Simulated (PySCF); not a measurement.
Input file:

```
{"job": {"kind": "nmr", "xc": "PBE0", "basis": {"default": "pcSseg-1", "Al": "pcSseg-2"}}, "charge": 0, "multiplicity": 1}
Al     0.107635    -0.822347     0.999665
H      0.204463    -0.225349     2.467470
H      0.117595    -2.378714     0.683647
C     -1.678683     0.064122     0.235953
Al    -0.112823     0.794012    -1.010680
H     -0.135414     2.360082    -0.752250
H     -0.212531     0.140725    -2.454423
C      1.682114    -0.050757    -0.214135
H     -2.256977     0.175243    -0.701532
H     -2.106428    -0.879622     0.625647
H     -1.988954     0.871603     0.914456
H      2.245748    -0.152061     0.733042
H      2.091252     0.906049    -0.592424
H      2.023572    -0.846783    -0.891216
```

Run with:

```sh
OMP_NUM_THREADS=1 python probes_run.py task.json out
```

Geometry: PBE0-D3(BJ)/def2-SVP.

All numbers below come from PBE0/pcSseg-1 Al:pcSseg-2, SCF density, gas phase, non-relativistic in PySCF.

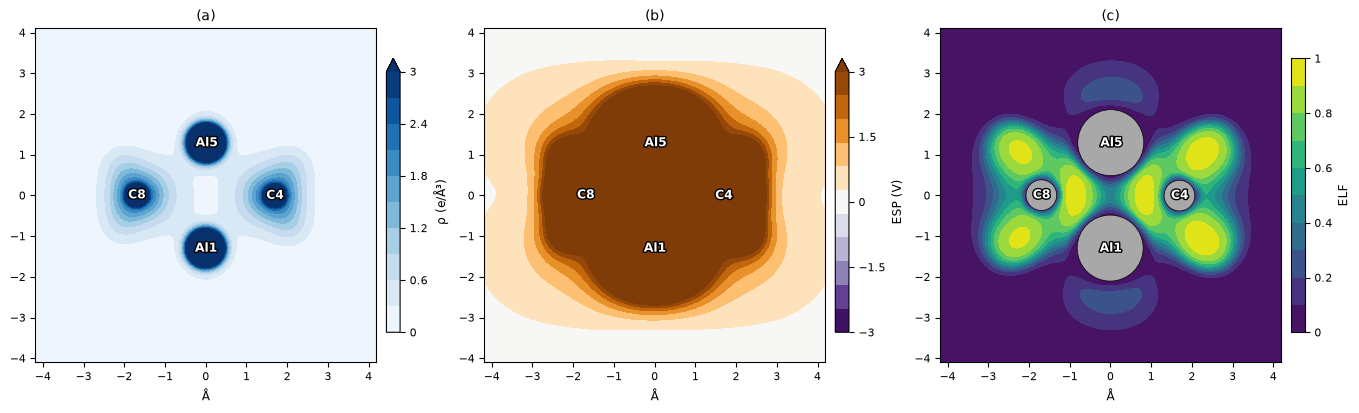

C$_{2}$H$_{10}$Al$_{2}$ ((H2Al-mu-Me)2). (a) total electron density; (b) electrostatic potential; (c) electron localisation function on the plane of atoms Al5, Al1 and C8. Grey discs cover the atomic cores in the ELF map.

What do the fields say about this system?

- The section cuts through Al and C sites.
- C–Al (2.13 Å): ρ at the midpoint is about 0.47 e/Å³; the ELF peaks at about 0.90 between the atoms, as expected for a polar covalent bond.
- Al–Al (2.59 Å): ρ at the midpoint is about 0.25 e/Å³; the ELF is about 0.45 at the midpoint.
- The potential has no marked negative region in this plane.

Run time: the PBE0/pcSseg-1 Al:pcSseg-2 NMR shielding run behind this (14 atoms in its input) took 23 s of wall time on one thread of Arm Neoverse V1, with a peak memory of 0.96 GiB. The host was shared with other jobs.
